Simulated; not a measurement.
CH$_{3}$ClF$_{2}$MoO$_{2}$

```yaml
atoms:
  - { symbol: C, position_ang: [0.5545, -1.5922, -0.2981] }
  - { symbol: O, position_ang: [-0.4107, -0.6482, 0.0622] }
  - { symbol: Mo, position_ang: [-0.6019, 1.1617, 0.2196] }
  - { symbol: O, position_ang: [-1.9883, 1.2868, 1.0980] }
  - { symbol: F, position_ang: [-0.9817, 1.2461, -1.5922] }
  - { symbol: F, position_ang: [-0.0864, 2.9225, -0.0059] }
  - { symbol: Cl, position_ang: [1.1791, 1.0765, 1.6714] }
  - { symbol: H, position_ang: [1.4286, -1.4620, 0.3510] }
  - { symbol: H, position_ang: [0.1367, -2.5906, -0.1623] }
  - { symbol: H, position_ang: [0.8533, -1.4517, -1.3409] }
```

Geometry: PBE0-D4/def2-TZVP; core potentials replace the inner electrons of Mo.

All numbers below come from RKS PBE0-D4/def2-TZVPP.

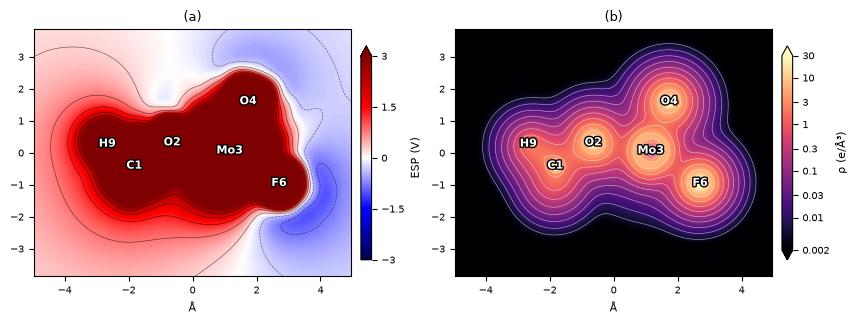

Figure 1. (a) molecular electrostatic potential; (b) electron density on the plane of atoms O2, Mo3 and F6.

**What does the map show?**

- Atoms in the plane: C, O, Mo, F and H.
- C–O (1.40 Å): the density is about 2.1 e/Å³ at the midpoint, with its minimum of 1.7 e/Å³ about 0.5 Å from C.
- Mo–O (1.65 Å): ρ is about 2.2 e/Å³ halfway.
- Mo–F (1.85 Å): the density is about 1.2 e/Å³ at the midpoint.
- C–H (1.09 Å): ρ is about 2.1 e/Å³ halfway.
- Mo–O (1.83 Å): ρ is about 1.3 e/Å³ halfway.
- In this plane, outside the dense part of the molecule, the potential is most negative (−1.0 V) near F6.

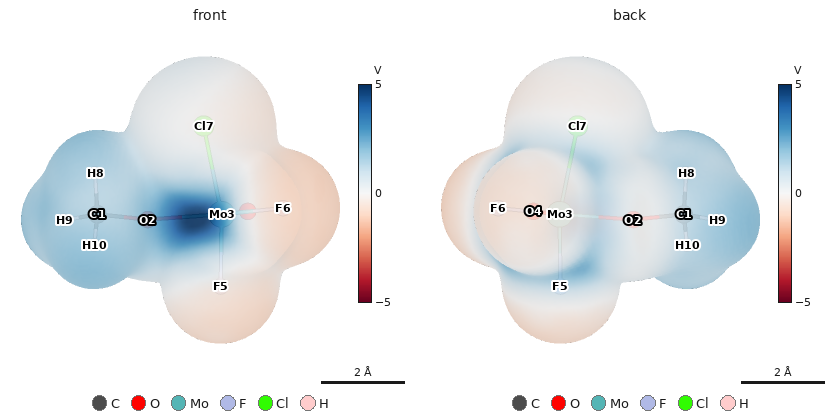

Figure 2. The electrostatic potential painted on the density surface at 0.004 e/bohr³, seen from the front and from behind; the colour scale runs from red (negative) to blue (positive).

**Describe the electrostatic potential map.**

The most negative region (about −1.0 V) lies over F6, the most positive (about +4.5 V) over Mo3.

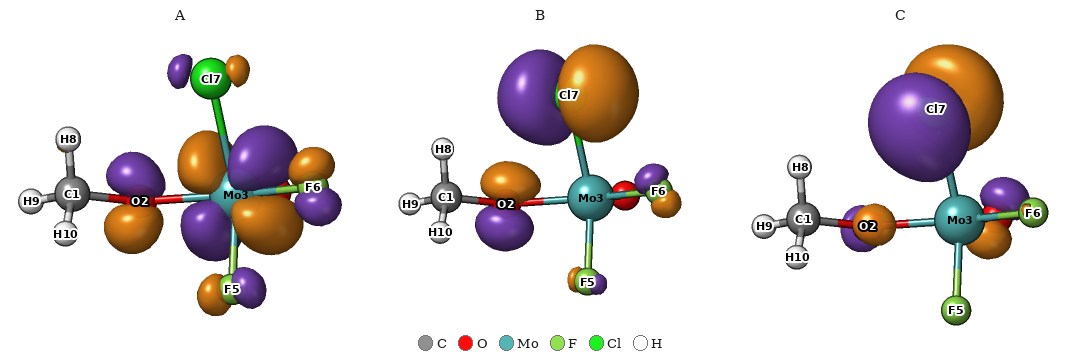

Figure 3. Three frontier orbitals at ±0.15 Å⁻³ᐟ² (orange and purple are the two phases), in no order.

**Order the three orbitals by energy and name them.**

C is the HOMO−1 (−9.61 eV). It lies mainly on Cl7 (about 80 %) and O4 (about 5 %); largely a lone pair of Cl7. B is the HOMO (−9.24 eV). It lies mainly on Cl7 (about 70 %) and O2 (about 15 %); largely a lone pair of Cl7. A is the LUMO (−4.12 eV). Its weight (Hirshfeld) is mainly on Mo3 (about 65 %), O2 (about 15 %) and F6 (about 5 %).

**What is the HOMO–LUMO gap?**

5.12 eV between the orbital energies.

Cost: the PBE0-D4/def2-TZVPP single point behind this (10 atoms in its input) needed 6.5 s of wall time on 4 threads of Arm Neoverse V1. Launch command: `dft run in.yaml --threads 4 --pin off --events-out ev --progress --plain --max-ram 11315MiB`. The host was shared, so the time is rough. The program was a development build.
